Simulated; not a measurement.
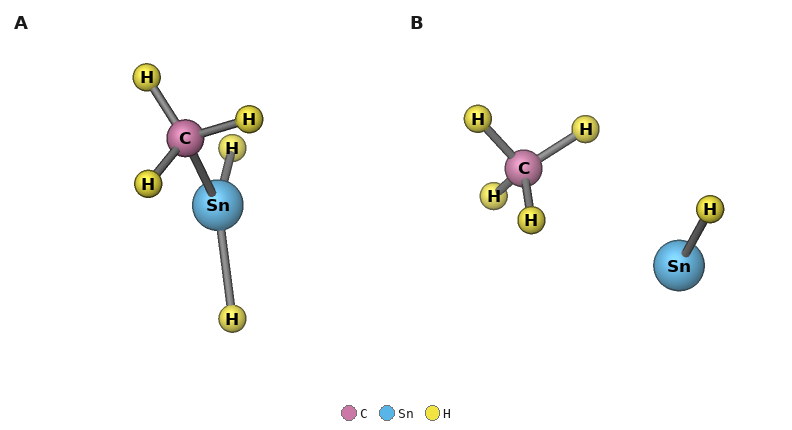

2 stationary structures of one formula. The species has charge +1 and is a spin singlet. Geometries: PBE0-D4/def2-TZVP. Electronic energies: B3LYP-D4/def2-TZVPP, without zero-point energy. No frequency run is at hand to confirm each as a minimum. Each is one conformer, not always the lowest.

> Rank them by energy, lowest first.

B is lowest (Cs); A lies 0.650 eV above it (Cs).

Of two timed runs behind this (B3LYP-D4/def2-TZVPP; inputs of 7 atoms), the shorter took 1.5 s of wall time and the longer 1.6 s, on 2 threads of Arm Neoverse V2. The hosts were shared with other jobs. The program was a development build.
